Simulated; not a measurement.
## Geometry relaxation, with input and output: Ga₄₆Ca₂O₇₂ (part 1 of 3)

System: Ga₄₆Ca₂O₇₂ (defect cell, 120 atoms in the cell).
Method: DFT, PBEsol, PAW, plane waves.

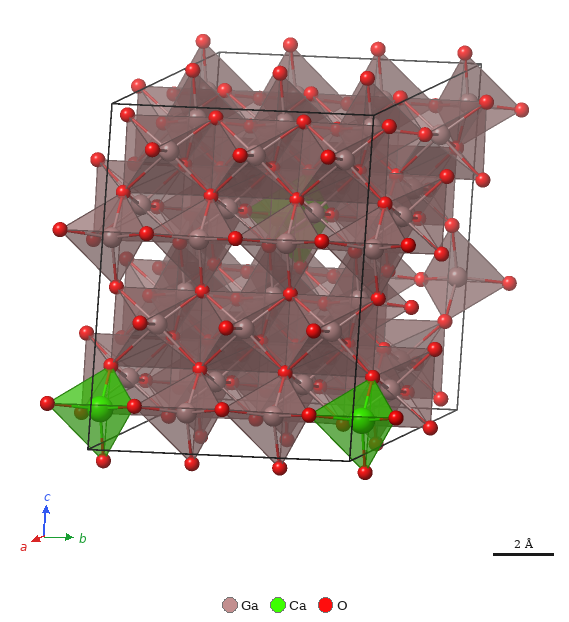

**Figure 1.** The starting structure (polyhedral view of the cell of the calculation, seen slightly off an axis; polyhedra are completed across the faces of the cell). An atom can appear more than once, as a periodic image.

**Input file**
```yaml
crystal:
  lattice:
    - [12.277475, 0.000000, 0.000875]
    - [0.000000, 9.141769, 0.000000]
    - [-2.757181, 0.000000, 11.289146]
  atoms:
    - { symbol: Ga, position: [0.412269, 0.165691, 0.103162] }
    - { symbol: Ga, position: [0.411530, 0.163304, 0.604647] }
    - { symbol: Ga, position: [0.412294, 0.501525, 0.101783] }
    - { symbol: Ga, position: [0.411215, 0.834009, 0.105946] }
    - { symbol: Ga, position: [0.410010, 0.830698, 0.603723] }
    - { symbol: Ga, position: [0.155658, 0.169051, 0.156439] }
    - { symbol: Ga, position: [0.158833, 0.167298, 0.656084] }
    - { symbol: Ga, position: [0.159005, 0.498988, 0.155414] }
    - { symbol: Ga, position: [0.160473, 0.499470, 0.658622] }
    - { symbol: Ga, position: [0.155870, 0.831325, 0.159902] }
    - { symbol: Ga, position: [0.156342, 0.835727, 0.656159] }
    - { symbol: Ga, position: [0.088908, 0.000579, 0.397185] }
    - { symbol: Ga, position: [0.093529, 0.998435, 0.899786] }
    - { symbol: Ga, position: [0.087498, 0.329554, 0.392962] }
    - { symbol: Ga, position: [0.088531, 0.338592, 0.898253] }
    - { symbol: Ga, position: [0.090099, 0.669848, 0.397085] }
    - { symbol: Ga, position: [0.089504, 0.669610, 0.895856] }
    - { symbol: Ga, position: [0.907516, 0.998485, 0.599139] }
    - { symbol: Ga, position: [0.911874, 0.331130, 0.103273] }
    - { symbol: Ga, position: [0.911471, 0.331801, 0.605127] }
    - { symbol: Ga, position: [0.912866, 0.662904, 0.105736] }
    - { symbol: Ga, position: [0.908805, 0.665786, 0.604250] }
    - { symbol: Ga, position: [0.657767, 0.001156, 0.156131] }
    - { symbol: Ga, position: [0.659641, 0.001613, 0.656839] }
    - { symbol: Ga, position: [0.659585, 0.333672, 0.156467] }
    - { symbol: Ga, position: [0.657418, 0.333195, 0.656904] }
    - { symbol: Ga, position: [0.660472, 0.668517, 0.159316] }
    - { symbol: Ga, position: [0.659761, 0.664936, 0.656392] }
    - { symbol: Ga, position: [0.340203, 0.004944, 0.343237] }
    - { symbol: Ga, position: [0.342995, 0.997692, 0.846258] }
    - { symbol: Ga, position: [0.339969, 0.336535, 0.341171] }
    - { symbol: Ga, position: [0.340859, 0.340180, 0.843790] }
    - { symbol: Ga, position: [0.340322, 0.662494, 0.343710] }
    - { symbol: Ga, position: [0.344619, 0.664370, 0.842241] }
    - { symbol: Ga, position: [0.587931, 0.166305, 0.398201] }
    - { symbol: Ga, position: [0.590485, 0.165713, 0.899336] }
    - { symbol: Ga, position: [0.588718, 0.502839, 0.398097] }
    - { symbol: Ga, position: [0.591251, 0.501205, 0.898700] }
    - { symbol: Ga, position: [0.592790, 0.832458, 0.399792] }
    - { symbol: Ga, position: [0.589835, 0.834263, 0.897852] }
    - { symbol: Ga, position: [0.839321, 0.166563, 0.343894] }
    - { symbol: Ga, position: [0.843694, 0.167765, 0.845367] }
    - { symbol: Ga, position: [0.840718, 0.500282, 0.342783] }
    - { symbol: Ga, position: [0.841536, 0.497317, 0.843745] }
    - { symbol: Ga, position: [0.839810, 0.834378, 0.346038] }
    - { symbol: Ga, position: [0.841070, 0.838203, 0.841961] }
    - { symbol: Ca, position: [0.407410, 0.496018, 0.598520] }
    - { symbol: Ca, position: [0.909921, 0.000793, 0.103575] }
    - { symbol: O, position: [0.334905, 0.169221, 0.443255] }
    - { symbol: O, position: [0.337090, 0.163457, 0.944961] }
    - { symbol: O, position: [0.333329, 0.498576, 0.445710] }
    - { symbol: O, position: [0.334071, 0.492159, 0.946167] }
    - { symbol: O, position: [0.334731, 0.832922, 0.446553] }
    - { symbol: O, position: [0.335448, 0.833434, 0.946138] }
    - { symbol: O, position: [0.327720, 0.165748, 0.217965] }
    - { symbol: O, position: [0.325801, 0.165912, 0.718418] }
    - { symbol: O, position: [0.327770, 0.499418, 0.216582] }
    - { symbol: O, position: [0.327549, 0.504079, 0.720873] }
    - { symbol: O, position: [0.326397, 0.834050, 0.217832] }
    - { symbol: O, position: [0.326980, 0.835558, 0.719977] }
    - { symbol: O, position: [0.002749, 0.165963, 0.371802] }
    - { symbol: O, position: [0.002425, 0.166854, 0.872854] }
    - { symbol: O, position: [0.004399, 0.496122, 0.369009] }
    - { symbol: O, position: [0.004101, 0.503487, 0.868151] }
    - { symbol: O, position: [0.002335, 0.829295, 0.371436] }
    - { symbol: O, position: [0.003583, 0.838629, 0.874248] }
    - { symbol: O, position: [0.167745, 0.001227, 0.056314] }
    - { symbol: O, position: [0.167614, 0.998010, 0.557915] }
    - { symbol: O, position: [0.164390, 0.333051, 0.056885] }
    - { symbol: O, position: [0.169073, 0.330097, 0.554309] }
    - { symbol: O, position: [0.166643, 0.669214, 0.056037] }
    - { symbol: O, position: [0.165062, 0.666397, 0.557142] }
    - { symbol: O, position: [0.833628, 0.999995, 0.445532] }
    - { symbol: O, position: [0.832875, 0.995958, 0.942558] }
    - { symbol: O, position: [0.836977, 0.329154, 0.444995] }
    - { symbol: O, position: [0.836515, 0.335201, 0.946202] }
    - { symbol: O, position: [0.836097, 0.665233, 0.447774] }
    - { symbol: O, position: [0.835913, 0.670739, 0.945050] }
    - { symbol: O, position: [0.171368, 0.997872, 0.280914] }
    - { symbol: O, position: [0.175412, 0.998080, 0.783358] }
    - { symbol: O, position: [0.171577, 0.331674, 0.280846] }
    - { symbol: O, position: [0.171459, 0.337325, 0.782990] }
    - { symbol: O, position: [0.172127, 0.669009, 0.279441] }
    - { symbol: O, position: [0.175142, 0.667149, 0.781552] }
    - { symbol: O, position: [0.826945, 0.996980, 0.217043] }
    - { symbol: O, position: [0.827941, 0.998508, 0.718208] }
    - { symbol: O, position: [0.826765, 0.336818, 0.217752] }
    - { symbol: O, position: [0.825329, 0.333145, 0.718861] }
    - { symbol: O, position: [0.826190, 0.662681, 0.218816] }
    - { symbol: O, position: [0.824248, 0.660253, 0.718860] }
    - { symbol: O, position: [0.495147, 0.001430, 0.124117] }
    - { symbol: O, position: [0.499641, 0.000671, 0.627547] }
    - { symbol: O, position: [0.497600, 0.331965, 0.129802] }
    - { symbol: O, position: [0.495634, 0.335224, 0.626330] }
    - { symbol: O, position: [0.496725, 0.667618, 0.129434] }
    - { symbol: O, position: [0.495328, 0.667155, 0.625568] }
    - { symbol: O, position: [0.503857, 0.998050, 0.371053] }
    - { symbol: O, position: [0.502551, 0.003450, 0.870334] }
    - { symbol: O, position: [0.503208, 0.331719, 0.372830] }
    - { symbol: O, position: [0.506707, 0.338896, 0.873081] }
    - { symbol: O, position: [0.502308, 0.665869, 0.370118] }
    - { symbol: O, position: [0.503427, 0.667959, 0.874929] }
    - { symbol: O, position: [0.667967, 0.167242, 0.052719] }
    - { symbol: O, position: [0.662985, 0.161994, 0.554259] }
    - { symbol: O, position: [0.664267, 0.499510, 0.054961] }
    - { symbol: O, position: [0.664622, 0.503462, 0.557026] }
    - { symbol: O, position: [0.663903, 0.832900, 0.051574] }
    - { symbol: O, position: [0.663264, 0.832189, 0.551472] }
    - { symbol: O, position: [0.676529, 0.167216, 0.281067] }
    - { symbol: O, position: [0.672227, 0.165050, 0.780028] }
    - { symbol: O, position: [0.673277, 0.502078, 0.280153] }
    - { symbol: O, position: [0.672848, 0.501110, 0.781558] }
    - { symbol: O, position: [0.673010, 0.834888, 0.282313] }
    - { symbol: O, position: [0.675270, 0.832436, 0.783820] }
    - { symbol: O, position: [0.997106, 0.164367, 0.130315] }
    - { symbol: O, position: [0.997081, 0.165042, 0.629542] }
    - { symbol: O, position: [0.996052, 0.499047, 0.131837] }
    - { symbol: O, position: [0.995408, 0.503860, 0.626396] }
    - { symbol: O, position: [0.996487, 0.832121, 0.127244] }
    - { symbol: O, position: [0.995672, 0.834050, 0.629750] }
  symmetry: { detect: false }
kpoints:
  mp_grid: { grid: [1, 1, 1], shift: [0.25, 0.25, 0.25] }
hamiltonian:
  xc: pbesol
scf:
  occupations: { method: fermi_dirac, width: 0.01 }
relax:
  f_tol: 0.03
  max_steps: 80
  escape_saddle: false
  adjacent_minimum: "off"
output:
  forces: true
  eigenvalues: true
  populations: true
```

Run on 1 × NVIDIA H100 80GB HBM3, 4 threads of AMD EPYC, 45 GiB of memory available, shared host.

Launched with:
```bash
dft run in.yaml --threads 4 --pin off --max-ram 42750MiB --runs-dir r --events-out ev --progress --plain --backend cuda --devices 0, --max-vram 37GiB
```

**Output**
```
Pseudopotentials: kind: paw
Functional definition: PBEsol
  exchange = pbesol_x
  correlation = pbesol_c
Crystal: 120 atoms, lattice volume = 1267.091 Å³
Basis set: ecut = 420 eV, 24771 PW (Γ), exchange–correlation on 180×128×160 points (8 copies of the dense FFT grid, shifted against one another)
Bands: 645, of which v1, the nominal top of the filled ones, is band 525 counted from 1 (524 counted from 0)
Symmetry: 1 space group operations
k-points: 1
Non-local potential: Ga, projectors of the file, l = 0: 2, l = 1: 2, l = 2: 3, l = 3: 1
Non-local potential: Ca, projectors of the file, l = 0: 3, l = 1: 2, l = 2: 2
Non-local potential: O, projectors of the file, l = 0: 2, l = 1: 2, l = 2: 1
PAW form: soft (Blöchl's): semilocal exchange-correlation on the pseudo side does not see the compensation charge
PAW frozen core: Ga, regenerated for the run's functional, and the local potential with it (the file was generated under x = pbe(κ = 0.804, μ = 0.2195149727645171), c = pbe(β = 0.06672455060314922))
PAW frozen core: Ca, regenerated for the run's functional, and the local potential with it (the file was generated under x = pbe(κ = 0.804, μ = 0.2195149727645171), c = pbe(β = 0.06672455060314922))
PAW frozen core: O, regenerated for the run's functional, and the local potential with it (the file was generated under x = pbe(κ = 0.804, μ = 0.2195149727645171), c = pbe(β = 0.06672455060314922))
PAW one-centre angular grid: Ga, 590 points (default); XC on 64 Gauss nodes
PAW one-centre angular grid: Ca, 110 points (default); XC on 64 Gauss nodes
PAW one-centre angular grid: O, 110 points (default); XC on 64 Gauss nodes
Initial density: superposition of atomic densities (neutral atoms: chi_scale 0, normalization atom), corrected by the library's trained network
Initial wavefunctions: pseudopotential atomic-orbital guess
Functional: x = pbesol(κ = 0.804, μ = 0.12345679012345678), c = pbesol(β = 0.046)
SCF iter   1: F=—  HF=-216195.097786 eV  |F-HF|=—  |Δ(HF+E_count)|=         —  Δρ=2.42e-2  dr2=9.04e0  ethr=1.77e-3  ⟨swp⟩=6.0  Hψ=2414  notcnv=0  defer=22
preconditioner: auto → LDOS  [insulator: Δε(μ)=0.060 eV  Ē_g=17.501 eV  σ=0.010 eV  W_gap=0.91  n_scr=386 (ndim 8)  ℏωp=33.7 eV  f_vac=0.017  D(μ)=17.78/eV (n_scr^D=86)  ε∞_Penn≈4.7  β→1.0]
SCF iter   2: F=—  HF=-216195.474574 eV  |F-HF|=—  |Δ(HF+E_count)|=   3.77e-1  Δρ=2.92e-2  dr2=9.95e0  ethr=8.61e-4  ⟨swp⟩=2.0  Hψ=1255  notcnv=0  defer=115
SCF iter   3: F=—  HF=-216193.901971 eV  |F-HF|=—  |Δ(HF+E_count)|=    1.57e0  Δρ=1.20e-2  dr2=2.45e0  ethr=8.61e-4  ⟨swp⟩=2.0  Hψ=750  notcnv=0  defer=115
SCF iter   4: F=—  HF=-216193.814437 eV  |F-HF|=—  |Δ(HF+E_count)|=   8.75e-2  Δρ=9.16e-3  dr2=1.57e0  ethr=2.33e-4  ⟨swp⟩=2.0  Hψ=534  notcnv=0  defer=115
SCF iter   5: F=—  HF=-216193.753273 eV  |F-HF|=—  |Δ(HF+E_count)|=   6.12e-2  Δρ=5.27e-3  dr2=6.26e-1  ethr=1.49e-4  ⟨swp⟩=2.0  Hψ=532  notcnv=0  defer=115
SCF iter   6: F=—  HF=-216193.717415 eV  |F-HF|=—  |Δ(HF+E_count)|=   3.59e-2  Δρ=2.62e-3  dr2=1.39e-1  ethr=5.97e-5  ⟨swp⟩=2.0  Hψ=743  notcnv=0  defer=115
SCF iter   7: F=—  HF=-216193.715508 eV  |F-HF|=—  |Δ(HF+E_count)|=   1.91e-3  Δρ=2.08e-3  dr2=7.26e-2  ethr=1.32e-5  ⟨swp⟩=2.0  Hψ=787  notcnv=0  defer=115
SCF iter   8: F=—  HF=-216193.714784 eV  |F-HF|=—  |Δ(HF+E_count)|=   7.25e-4  Δρ=1.64e-3  dr2=4.43e-2  ethr=6.91e-6  ⟨swp⟩=1.0  Hψ=530  notcnv=0  defer=115
SCF iter   9: F=—  HF=-216193.714813 eV  |F-HF|=—  |Δ(HF+E_count)|=   2.97e-5  Δρ=1.07e-3  dr2=1.83e-2  ethr=4.22e-6  ⟨swp⟩=1.0  Hψ=530  notcnv=0  defer=115
SCF iter  10: F=—  HF=-216193.711898 eV  |F-HF|=—  |Δ(HF+E_count)|=   2.92e-3  Δρ=5.63e-4  dr2=5.10e-3  ethr=1.74e-6  ⟨swp⟩=2.0  Hψ=544  notcnv=0  defer=115
SCF iter  11: F=—  HF=-216193.711629 eV  |F-HF|=—  |Δ(HF+E_count)|=   2.69e-4  Δρ=3.80e-4  dr2=2.49e-3  ethr=4.86e-7  ⟨swp⟩=2.0  Hψ=791  notcnv=0  defer=115
SCF iter  12: F=—  HF=-216193.711381 eV  |F-HF|=—  |Δ(HF+E_count)|=   2.48e-4  Δρ=2.54e-4  dr2=1.16e-3  ethr=2.37e-7  ⟨swp⟩=2.0  Hψ=715  notcnv=0  defer=115
SCF iter  13: F=—  HF=-216193.711303 eV  |F-HF|=—  |Δ(HF+E_count)|=   7.74e-5  Δρ=1.52e-4  dr2=3.68e-4  ethr=1.10e-7  ⟨swp⟩=3.0  Hψ=977  notcnv=0  defer=115
SCF iter  14: F=—  HF=-216193.711282 eV  |F-HF|=—  |Δ(HF+E_count)|=   2.15e-5  Δρ=9.90e-5  dr2=1.60e-4  ethr=3.51e-8  ⟨swp⟩=2.0  Hψ=532  notcnv=0  defer=115
SCF iter  15: F=—  HF=-216193.711269 eV  |F-HF|=—  |Δ(HF+E_count)|=   1.32e-5  Δρ=6.62e-5  dr2=6.87e-5  ethr=1.52e-8  ⟨swp⟩=2.0  Hψ=967  notcnv=0  defer=115
SCF iter  16: F=—  HF=-216193.711264 eV  |F-HF|=—  |Δ(HF+E_count)|=   4.81e-6  Δρ=4.73e-5  dr2=3.52e-5  ethr=6.54e-9  ⟨swp⟩=2.0  Hψ=973  notcnv=0  defer=115
SCF iter  17: F=-216193.711243 eV  HF=-216193.711262 eV  |F-HF|=1.97e-5  |Δ(HF+E_count)|=   1.57e-6  Δρ=3.74e-5  dr2=2.21e-5  ethr=2.14e-9  ⟨swp⟩=10.0  Hψ=2720  notcnv=0
SCF 1 converged in 17 iterations: F = -216193.711243 eV  dr2 = 2.21e-5
  greatest PAW one-centre occupation: 0.998 electrons in one spin orbital (limit 2), on the Ga atom at site 45 (counted from 0), in its partial waves of l = 2
relax step   1: F+E_penalty+E_count = -216193.71124263 eV  Δ(F+E_penalty+E_count) = +0.000e0 eV  max|allowed force component| = 7.629e0 eV/Å  Δτ_max = 0.0000 Å  (17 SCF iters, dr2 threshold 2.25e-5 eV, accepted)
Initial density: handed on by an earlier stage of this run
Initial wavefunctions: those handed on with the density
iter 1 solved again at ethr=1.86e-4 eV; its pass at ethr=3.10e-3 eV (dr2=1.96e0 eV) is discarded
preconditioner: auto → LDOS  [insulator: Δε(μ)=0.029 eV  Ē_g=17.544 eV  σ=0.010 eV  W_gap=0.62  n_scr=386 (ndim 8)  ℏωp=33.7 eV  f_vac=0.012  D(μ)=62.11/eV (n_scr^D=570)  ε∞_Penn≈4.7  β→1.0]
relax step   2: F+E_penalty+E_count = -216198.87273545 eV  Δ(F+E_penalty+E_count) = -5.161e0 eV  max|allowed force component| = 2.845e0 eV/Å  Δτ_max = 0.1680 Å  (12 SCF iters, dr2 threshold 1.00e-4 eV, accepted)
preconditioner: auto → LDOS  [insulator: Δε(μ)=0.108 eV  Ē_g=17.529 eV  σ=0.010 eV  W_gap=0.99  n_scr=386 (ndim 8)  ℏωp=33.7 eV  f_vac=0.012  D(μ)=2.06/eV (n_scr^D=2)  ε∞_Penn≈4.7  β→1.0]
relax step   3: F+E_penalty+E_count = -216200.36086777 eV  Δ(F+E_penalty+E_count) = -1.488e0 eV  max|allowed force component| = 3.014e-1 eV/Å  Δτ_max = 0.1602 Å  (15 SCF iters, dr2 threshold 1.00e-4 eV, accepted)
preconditioner: auto → LDOS  [metal: Δε(μ)=0.015 eV  Ē_g=17.492 eV  σ=0.010 eV  W_gap=0.36  n_scr=386 (ndim 8)  ℏωp=33.7 eV  f_vac=0.011  D(μ)=87.01/eV (n_scr^D=944)  β→1.0]
SCF iter  14: F=-216200.447972 eV  HF=-216200.447975 eV  |F-HF|=3.79e-6  |Δ(HF+E_count)|=   5.46e-7  Δρ=1.61e-5  dr2=3.99e-6  ethr=5.41e-10  ⟨swp⟩=10.0  Hψ=2823  notcnv=0
SCF 4 converged in 14 iterations: F = -216200.447972 eV  dr2 = 3.99e-6
relax step   4: F+E_penalty+E_count = -216200.44797158 eV  Δ(F+E_penalty+E_count) = -8.710e-2 eV  max|allowed force component| = 5.853e-2 eV/Å  Δτ_max = 0.0543 Å  (14 SCF iters, dr2 threshold 5.68e-6 eV, accepted)
```

The PBEsol relaxation behind this (120 atoms in its input) needed 37 s (wall time) on one NVIDIA H100 GPU, with 4 threads of AMD EPYC 7R13. The machine was shared, so the time is rough. The program was a development build.
